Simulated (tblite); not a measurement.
**Run report: C4H9NOSi2 (charge +1), geometry relaxation (part 4 of 4)**

The same run, continued: C4H9NOSi2, charge +1, multiplicity 2, SMILES O=C[C+]=[C][SiH2]NC[SiH3]; GFN2-xTB geometry optimisation, gas phase (tblite 0.8.0). It belongs to a series of runs on one base structure; here: electron removed.

Geometry of the input (Å):
```
O  5.2308  0.2700  1.2556
C  4.5510  0.9081  0.3809
C  3.1524  0.7714  0.3483
C  1.8469  0.9144  0.3903
Si 0.8099  -0.4973  -0.1288
N  -0.8442  0.0517  -0.2217
C  -1.8855  -0.8123  0.0951
Si -3.4816  0.1666  -0.1132
H  5.0829  1.5367  -0.3103
H  0.8523  -1.6411  0.8182
H  1.1978  -1.0241  -1.4537
H  -1.0459  0.8908  -0.7712
H  -1.9968  -1.6736  -0.6051
H  -1.8428  -1.2425  1.0998
H  -3.1065  1.5714  -0.4222
H  -4.2805  -0.3710  -1.2245
H  -4.2473  0.1927  1.1514
```

Trajectory as extended XYZ, continued:
```
17
Properties=species:S:1:pos:R:3:forces:R:3 step=233 energy=-627.66781
O     2.9010    2.3670    1.9199   -0.0090  -0.0950  -0.2070
C     3.1201    1.7638    0.9087    0.0360   0.0600   0.1470
C     2.3498    0.6385    0.4495    0.0830   0.1030   0.0360
C     1.6805   -0.3072    0.1046   -0.0470  -0.0850  -0.0040
Si    0.6666   -1.8011   -0.3536    0.0080  -0.0090   0.0590
N    -0.7668   -1.0594   -1.0945    0.0190   0.0160   0.0230
C    -1.9732   -0.7772   -0.5001   -0.0130  -0.0260  -0.0120
Si   -1.9414    1.0521    0.4334   -0.0410   0.0130   0.0240
H     3.9544    2.0125    0.2233   -0.0370  -0.0040   0.0310
H     0.1805   -2.4505    0.8617    0.0310   0.0050  -0.0930
H     1.2814   -2.5679   -1.4285   -0.0190   0.0150   0.0260
H    -0.6679   -0.6781   -2.0252    0.0250   0.0010  -0.0380
H    -2.7880   -0.6909   -1.2141   -0.0470   0.0070   0.0430
H    -2.1993   -1.4703    0.3050   -0.0200   0.0070  -0.0040
H    -1.6616    1.9668   -0.6697    0.0160   0.0020  -0.0090
H    -3.2927    1.1220    0.9795    0.0210  -0.0160  -0.0160
H    -0.8504    0.8919    1.3890   -0.0070   0.0070  -0.0060
17
Properties=species:S:1:pos:R:3:forces:R:3 step=239 energy=-627.67353
O     2.7522    2.3903    1.8796    0.0510  -0.0670  -0.1970
C     3.0692    1.7657    0.9074    0.0170   0.0590   0.1300
C     2.3596    0.6052    0.4409   -0.0190  -0.0040   0.0060
C     1.6992   -0.3533    0.1104    0.0140   0.0270   0.0080
Si    0.6728   -1.8285   -0.3692   -0.0140  -0.0050  -0.0330
N    -0.7604   -1.0552   -1.0854    0.0000   0.0050  -0.0030
C    -1.9571   -0.7672   -0.4761   -0.0080  -0.0060   0.0260
Si   -1.9063    1.0780    0.4308   -0.0650   0.0170   0.0400
H     3.9378    2.0230    0.2697   -0.0420   0.0010   0.0630
H     0.1962   -2.5234    0.8178   -0.0090  -0.0020   0.0050
H     1.2575   -2.5796   -1.4686    0.0180   0.0030  -0.0190
H    -0.6718   -0.6773   -2.0196    0.0220  -0.0140   0.0050
H    -2.7895   -0.6811   -1.1701   -0.0100  -0.0100   0.0150
H    -2.1706   -1.4482    0.3429   -0.0120   0.0080  -0.0160
H    -1.6394    1.9809   -0.6841    0.0130   0.0020  -0.0270
H    -3.2529    1.1517    0.9903    0.0330  -0.0130  -0.0180
H    -0.8035    0.9311    1.3722    0.0110  -0.0010   0.0150
17
Properties=species:S:1:pos:R:3:forces:R:3 step=246 energy=-627.67711
O     2.5963    2.4222    1.8233   -0.0050   0.0190  -0.0070
C     3.0109    1.7627    0.9150    0.0430   0.0320  -0.0130
C     2.3581    0.5705    0.4462   -0.0290  -0.0090  -0.0260
C     1.7097   -0.3904    0.0993    0.0100   0.0150   0.0110
Si    0.6743   -1.8531   -0.4019    0.0390  -0.0340  -0.0130
N    -0.7635   -1.0564   -1.0783   -0.0320   0.0010  -0.0030
C    -1.9457   -0.7591   -0.4445    0.0130   0.0030  -0.0340
Si   -1.8581    1.1026    0.4340   -0.0320  -0.0020  -0.0090
H     3.9183    2.0255    0.3390   -0.0140  -0.0480   0.0350
H     0.2054   -2.5676    0.7768    0.0010  -0.0080   0.0050
H     1.2423   -2.5839   -1.5261   -0.0010   0.0260   0.0140
H    -0.6851   -0.6795   -2.0138   -0.0210  -0.0040   0.0060
H    -2.7938   -0.6793   -1.1204   -0.0010   0.0150   0.0160
H    -2.1457   -1.4298    0.3851    0.0080  -0.0050   0.0060
H    -1.5966    1.9687   -0.7129    0.0060   0.0020   0.0030
H    -3.1936    1.2063    1.0116    0.0120  -0.0110  -0.0080
H    -0.7401    0.9528    1.3567    0.0040   0.0080   0.0170
17
Properties=species:S:1:pos:R:3:forces:R:3 step=252 energy=-627.67977
O     2.2893    2.5019    1.6868    0.4670  -0.4490  -0.4970
C     2.8882    1.7582    0.9477   -0.2390   0.3730   0.2390
C     2.2980    0.5538    0.4267    0.0940   0.1410   0.0830
C     1.7081   -0.4256    0.0337   -0.1050  -0.1050  -0.0110
Si    0.6908   -1.8939   -0.4889   -0.0560   0.0560   0.0190
N    -0.7967   -1.0951   -1.0735    0.0240   0.0240  -0.0110
C    -1.9202   -0.7583   -0.3630   -0.0040   0.0150   0.0030
Si   -1.7555    1.1612    0.4284    0.0970  -0.1010  -0.0240
H     3.9215    1.9359    0.5764   -0.2310   0.0260   0.1920
H     0.3045   -2.6658    0.6863   -0.0030   0.0150  -0.0500
H     1.2078   -2.5433   -1.6807    0.0290  -0.0260  -0.0200
H    -0.7719   -0.7322   -2.0204   -0.0550  -0.0430   0.1010
H    -2.8177   -0.6650   -0.9716    0.0360  -0.0390   0.0220
H    -2.0692   -1.3973    0.5051    0.0260   0.0810  -0.0780
H    -1.5177    1.9403   -0.7846   -0.0080   0.0110   0.0240
H    -3.0536    1.3263    1.0625   -0.0840  -0.0020   0.0000
H    -0.6127    1.0110    1.3183    0.0120   0.0210   0.0070
17
Properties=species:S:1:pos:R:3:forces:R:3 step=258 energy=-627.69573
O     2.1853    2.5616    1.5529    0.2650  -0.2910  -0.3000
C     2.8433    1.7540    0.9486   -0.0180   0.2260   0.2640
C     2.2750    0.5482    0.4098   -0.0080   0.0230   0.0050
C     1.6794   -0.4298    0.0174    0.0400   0.0520   0.0090
Si    0.6947   -1.8961   -0.5620   -0.0030  -0.0260  -0.0480
N    -0.8216   -1.1065   -1.0693   -0.0990   0.0300   0.0470
C    -1.9017   -0.7566   -0.2963    0.0000  -0.0450  -0.0530
Si   -1.7037    1.1696    0.4275   -0.0190   0.0770   0.0420
H     3.9359    1.8566    0.7731   -0.2420   0.0100   0.0270
H     0.3618   -2.7408    0.5781   -0.0140   0.0140  -0.0300
H     1.2018   -2.4740   -1.7991   -0.0030   0.0220   0.0500
H    -0.8759   -0.7706   -2.0234    0.0010  -0.0540   0.0480
H    -2.8394   -0.7169   -0.8484    0.0480   0.0370   0.0210
H    -1.9884   -1.3534    0.6073    0.0570  -0.0250  -0.0540
H    -1.4347    1.9329   -0.7879    0.0130  -0.0130  -0.0150
H    -3.0299    1.3743    1.0018    0.0060  -0.0210   0.0030
H    -0.5888    1.0595    1.3589   -0.0240  -0.0160  -0.0160
17
Properties=species:S:1:pos:R:3:forces:R:3 step=265 energy=-627.70514
O     2.1986    2.6250    1.4487    0.0430  -0.0880  -0.0670
C     2.8586    1.7401    0.9780   -0.0310   0.0570   0.0430
C     2.2715    0.5518    0.4180   -0.0010   0.0120   0.0100
C     1.6626   -0.4013   -0.0131   -0.0050  -0.0110   0.0100
Si    0.6924   -1.8644   -0.6297    0.0290  -0.0140  -0.0110
N    -0.8649   -1.1227   -1.0789    0.0260  -0.0010   0.0020
C    -1.8964   -0.7671   -0.2512   -0.0060   0.0080  -0.0090
Si   -1.6929    1.1897    0.4319   -0.0220  -0.0250   0.0150
H     3.9616    1.7578    0.9387   -0.0250  -0.0060  -0.0060
H     0.3914   -2.7584    0.4815    0.0130   0.0110  -0.0070
H     1.1995   -2.3890   -1.8886   -0.0060   0.0200   0.0290
H    -0.9859   -0.8470   -2.0442   -0.0270   0.0190   0.0030
H    -2.8672   -0.7458   -0.7397    0.0110   0.0160  -0.0070
H    -1.9075   -1.3475    0.6655   -0.0030   0.0040   0.0130
H    -1.4107    1.9146   -0.8036    0.0020  -0.0070   0.0050
H    -3.0251    1.3873    0.9950    0.0070   0.0090  -0.0030
H    -0.5926    1.0891    1.3808   -0.0060  -0.0040  -0.0190
17
Properties=species:S:1:pos:R:3:forces:R:3 step=271 energy=-627.70613
O     2.1887    2.6292    1.4230    0.0160  -0.0150  -0.0290
C     2.8537    1.7374    0.9749   -0.0180   0.0130   0.0330
C     2.2714    0.5449    0.4223   -0.0040   0.0070  -0.0010
C     1.6629   -0.4079   -0.0087   -0.0070  -0.0150  -0.0010
Si    0.6959   -1.8659   -0.6375   -0.0060  -0.0010   0.0100
N    -0.8639   -1.1202   -1.0735   -0.0160  -0.0020   0.0080
C    -1.8933   -0.7673   -0.2408    0.0040   0.0020  -0.0100
Si   -1.6972    1.1889    0.4346    0.0160   0.0060  -0.0070
H     3.9560    1.7483    0.9517    0.0160   0.0150   0.0000
H     0.4066   -2.7691    0.4689    0.0010   0.0000  -0.0100
H     1.2016   -2.3691   -1.9032    0.0030  -0.0030  -0.0060
H    -0.9987   -0.8433   -2.0367    0.0130   0.0070  -0.0040
H    -2.8645   -0.7460   -0.7281    0.0010  -0.0040   0.0020
H    -1.9002   -1.3465    0.6766   -0.0070  -0.0020   0.0080
H    -1.3926    1.9018   -0.8028   -0.0100   0.0000   0.0020
H    -3.0326    1.4058    0.9811    0.0030  -0.0010   0.0030
H    -0.6006    1.0910    1.3871   -0.0050  -0.0070   0.0030
17
Properties=species:S:1:pos:R:3:forces:R:3 step=277 energy=-627.70672
O     2.1660    2.6385    1.3857    0.0040  -0.0050  -0.0100
C     2.8382    1.7367    0.9699   -0.0050   0.0030   0.0010
C     2.2618    0.5328    0.4344    0.0070   0.0030   0.0020
C     1.6563   -0.4249    0.0096    0.0070   0.0060  -0.0050
Si    0.6940   -1.8769   -0.6401    0.0020   0.0060   0.0100
N    -0.8640   -1.1231   -1.0705    0.0000   0.0080  -0.0090
C    -1.8884   -0.7613   -0.2364   -0.0070  -0.0070   0.0070
Si   -1.6820    1.1967    0.4364   -0.0040  -0.0020  -0.0040
H     3.9412    1.7515    0.9583   -0.0070  -0.0020   0.0050
H     0.4028   -2.7998    0.4479   -0.0050  -0.0060   0.0080
H     1.2091   -2.3599   -1.9100   -0.0050  -0.0010  -0.0080
H    -0.9954   -0.8409   -2.0328    0.0030   0.0000   0.0010
H    -2.8612   -0.7352   -0.7202    0.0020   0.0020  -0.0070
H    -1.8982   -1.3375    0.6829    0.0030  -0.0040   0.0020
H    -1.3845    1.9078   -0.8033   -0.0010   0.0000   0.0020
H    -3.0155    1.4145    0.9877    0.0020   0.0030   0.0010
H    -0.5873    1.0931    1.3897    0.0050  -0.0030   0.0020
17
Properties=species:S:1:pos:R:3:forces:R:3 step=283 energy=-627.70692
O     2.1544    2.6412    1.3699    0.0040  -0.0080  -0.0060
C     2.8331    1.7375    0.9687    0.0050   0.0130  -0.0050
C     2.2634    0.5288    0.4372   -0.0030  -0.0040  -0.0060
C     1.6583   -0.4286    0.0106    0.0050   0.0020   0.0040
Si    0.6922   -1.8783   -0.6388    0.0030   0.0030  -0.0090
N    -0.8646   -1.1208   -1.0694   -0.0040  -0.0020   0.0010
C    -1.8896   -0.7621   -0.2345    0.0130   0.0070  -0.0080
Si   -1.6749    1.1958    0.4368    0.0040   0.0040   0.0100
H     3.9362    1.7561    0.9663   -0.0120  -0.0060   0.0080
H     0.3962   -2.8052    0.4450    0.0010   0.0030   0.0040
H     1.2038   -2.3568   -1.9125   -0.0030  -0.0020   0.0050
H    -0.9956   -0.8371   -2.0313    0.0030   0.0010   0.0040
H    -2.8618   -0.7328   -0.7190   -0.0020  -0.0030   0.0010
H    -1.8979   -1.3400    0.6837   -0.0070  -0.0020   0.0010
H    -1.3771    1.9046   -0.8044    0.0000  -0.0020   0.0050
H    -3.0047    1.4246    0.9925    0.0000  -0.0030  -0.0010
H    -0.5783    1.0852    1.3881   -0.0060  -0.0010  -0.0070
17
Properties=species:S:1:pos:R:3:forces:R:3 step=290 energy=-627.70726
O     2.1338    2.6501    1.3300   -0.0020   0.0020  -0.0080
C     2.8213    1.7377    0.9648    0.0000   0.0010   0.0110
C     2.2617    0.5265    0.4286    0.0010  -0.0040   0.0010
C     1.6621   -0.4350    0.0037    0.0020   0.0060  -0.0040
Si    0.6913   -1.8815   -0.6439   -0.0060  -0.0130   0.0030
N    -0.8650   -1.1196   -1.0686    0.0110  -0.0050   0.0000
C    -1.8861   -0.7581   -0.2309   -0.0060  -0.0070  -0.0040
Si   -1.6629    1.1979    0.4423   -0.0080  -0.0020   0.0060
H     3.9229    1.7469    1.0090    0.0040   0.0010  -0.0030
H     0.3931   -2.8066    0.4412    0.0050   0.0030   0.0000
H     1.1966   -2.3617   -1.9191    0.0010  -0.0040  -0.0010
H    -0.9961   -0.8330   -2.0294   -0.0020   0.0050  -0.0020
H    -2.8586   -0.7228   -0.7137   -0.0140   0.0000  -0.0070
H    -1.8984   -1.3393    0.6855    0.0070   0.0060  -0.0030
H    -1.3808    1.9076   -0.8016    0.0030   0.0050   0.0020
H    -2.9872    1.4234    1.0127    0.0040   0.0000   0.0010
H    -0.5549    1.0795    1.3783    0.0000   0.0040   0.0060
17
Properties=species:S:1:pos:R:3:forces:R:3 step=296 energy=-627.70740
O     2.1274    2.6516    1.3183   -0.0040   0.0000  -0.0070
C     2.8182    1.7374    0.9637   -0.0010   0.0010   0.0060
C     2.2627    0.5250    0.4254    0.0010   0.0030   0.0050
C     1.6640   -0.4362   -0.0013   -0.0010  -0.0010  -0.0010
Si    0.6918   -1.8843   -0.6441   -0.0040  -0.0020  -0.0010
N    -0.8639   -1.1203   -1.0695    0.0080   0.0020  -0.0020
C    -1.8858   -0.7571   -0.2338   -0.0070  -0.0020   0.0040
Si   -1.6622    1.1984    0.4461    0.0020   0.0010  -0.0080
H     3.9191    1.7464    1.0204    0.0060  -0.0030  -0.0040
H     0.3949   -2.8068    0.4433    0.0010   0.0030   0.0030
H     1.1956   -2.3690   -1.9182   -0.0010  -0.0020  -0.0010
H    -0.9931   -0.8321   -2.0301    0.0010   0.0020  -0.0040
H    -2.8581   -0.7202   -0.7180    0.0010   0.0010   0.0010
H    -1.8992   -1.3373    0.6831    0.0010   0.0000  -0.0020
H    -1.3844    1.9122   -0.7965    0.0010   0.0020   0.0010
H    -2.9836    1.4227    1.0226   -0.0040  -0.0040   0.0020
H    -0.5504    1.0817    1.3776    0.0000  -0.0020   0.0070
```

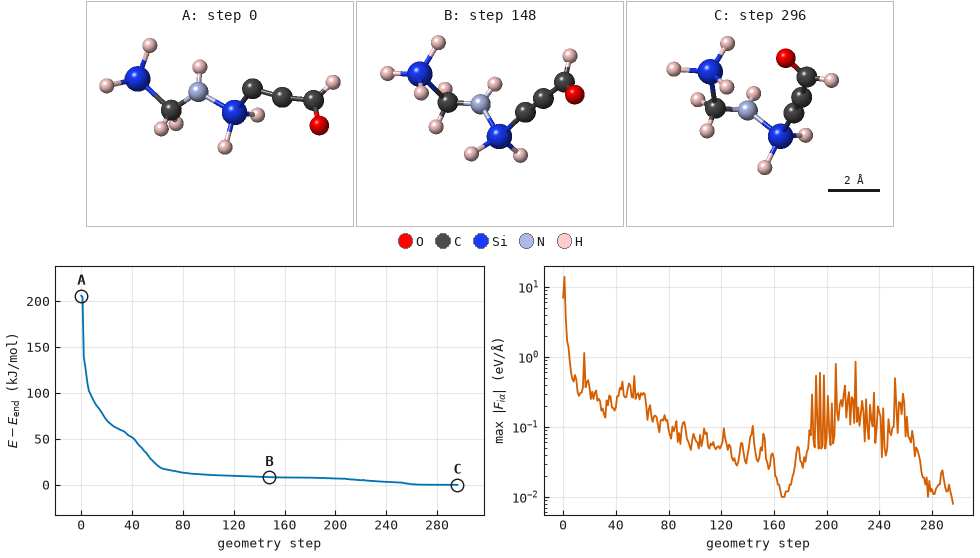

Fig. 1: Frames of the relaxation (ball-and-stick view, seen at a tilt) above the curves, on which the letters mark them (steps are counted from 0).

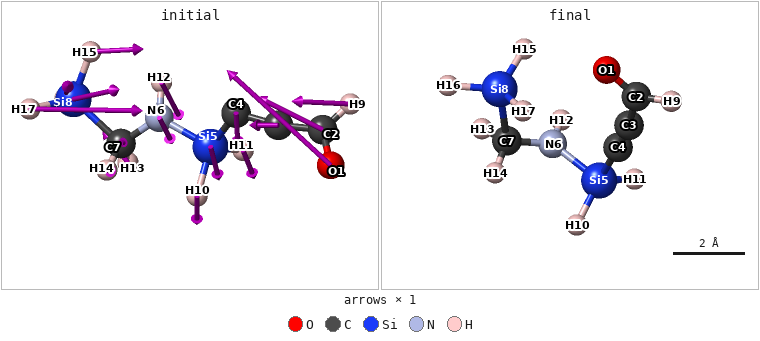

Fig. 2: Before (left) and after (right) the relaxation, at one scale (ball-and-stick view, seen at a tilt). The pink arrows give the displacements, at true length. The largest move after the best rigid fit is that of O1, 3.99 Å. By element the largest moves are O 3.99 Å, H 3.79 Å, Si 2.12 Å, C 2.09 Å, N 1.45 Å. Among the contacts that change: C7–Si8 1.884 → 2.082 Å, C3–C4 1.314 → 1.210 Å, O1–C2 1.278 → 1.199 Å, Si5–N6 1.745 → 1.785 Å. Among the angles that change: C3–C4–Si5 118.1° → 178.1°, H10–Si5–H11 106.8° → 120.9°, C7–Si8–H16 110.7° → 100.1°. The energy falls by 205.9 kJ/mol in 296 geometry steps. Largest force component: 7 eV/Å at the start, 0.008 eV/Å at the end. (Atoms are counted from 1 in the order of the input.)

Results in brief:

```csv
quantity,value
outcome,converged
total energy,−627.7074 eV
wall time,2.2 s
peak memory,0.18 GiB
```

Hardware: one thread of Arm Neoverse V2. The host was shared with other jobs.
